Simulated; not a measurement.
# Bands of honeycomb ZnO 6 layers along high-symmetry lines

Honeycomb ZnO 6 layers, a = 3.386 Å in the plane. The plot shows bands calculated with the PBE functional (a plane-wave cutoff of 420 eV and 18 × 18 × 1 k-points). Zero is the top of the valence band.

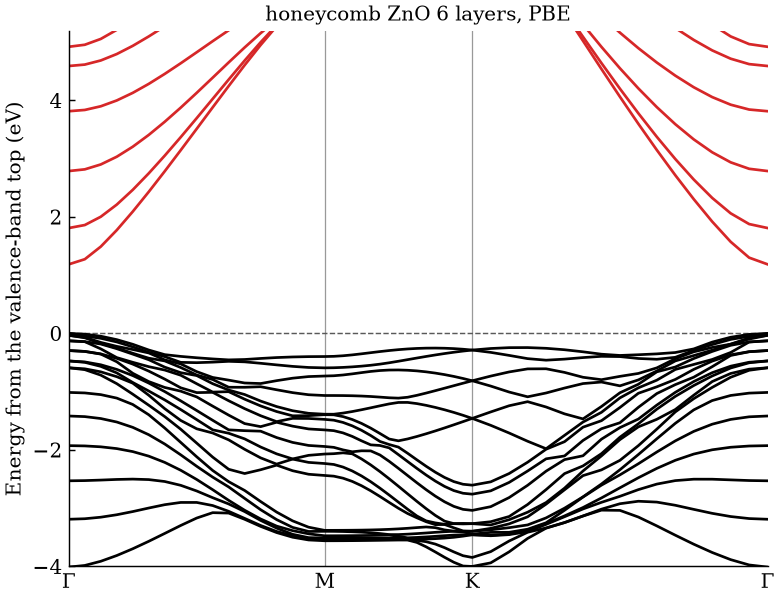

## Read from the plot

1. Where on the path is the highest filled state?
2. Where is the bottom of the conduction band?
3. Is the gap on this path direct, and how large is it?

## Answers

1. At Γ.
2. At Γ.
3. Direct, 1.19 eV.

Gaps from PBE tend to fall short of measured ones, often by a third or more.

Measured cost: 42 s on 4 threads of Arm Neoverse V2, shared host (SCF, bands and DOS, PBE-D3(BJ), ZnO, 12 atoms, k-mesh 18×18×1, cutoff 420 eV).
